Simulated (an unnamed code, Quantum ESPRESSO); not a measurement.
# Ti(0001), 5 layers against a metal electrode: the electrode's level over the Fermi level at a withheld member of a series

Method. Quantum ESPRESSO 7.5, PBE, GBRV ultrasoft. The slab is relaxed neutral, then held. ESM with bc3: vacuum below and a metal electrode about 6 Å above the top atoms. Cold smearing of 0.02 Ry. Charges are set per cell from the starting area. The slabs take the lattice constants of the bulk relaxed by the same program. The series steps the charge of the slab (positive: electrons removed).

```
charge of the slab  electrode's level over the Fermi level (eV)
     1 ×10¹³ e/cm²                                        5.127
     2 ×10¹³ e/cm²                                        5.825
     3 ×10¹³ e/cm²                                        6.534
     6 ×10¹³ e/cm²                                        8.717
     7 ×10¹³ e/cm²                                        9.461
     8 ×10¹³ e/cm²                                       10.213
```

**Question.** What is the electrode's level over the Fermi level at 4.5 ×10¹³ e/cm²?

By hand: The rows at 3 ×10¹³ e/cm² and 6 ×10¹³ e/cm² give a slope of (8.717 − (6.534))/(6 − (3)) = 0.7277, so a straight line gives 7.626 eV. A parabola through these and the row at 2 ×10¹³ e/cm² gives 7.615 eV.

What the calculation gave: 7.616 eV. The line misses by +0.010 and the parabola by −0.001 eV. Both misses are under 5 % of the step from the nearer row.

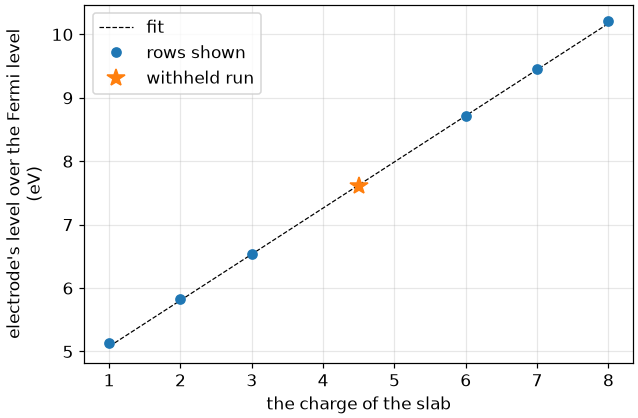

The rows shown, the fit and the withheld run.

Caveats: Vacuum fills the gap; ions don't answer the charge; added electrons can spill towards the electrode at the most negative charges. Members without a usable value, or on the other side of zero field or charge, are not listed.

Wall times in the study that this comes from, which may hold more runs than are used here (Quantum ESPRESSO's pw.x, SCF, PBE, Ti, 5 atoms, k-mesh 12×12×1, cutoff 40 Ry): 10 runs, 73 s to 2.8 min each, on 4 MPI ranks of Intel Xeon Platinum 8488C (Sapphire Rapids), shared host.

[Logs are printed without paths, hosts, clocks, repeated set-up lines and the standing remarks that a program may print on its own settings, such as how far it seeks lower states.]
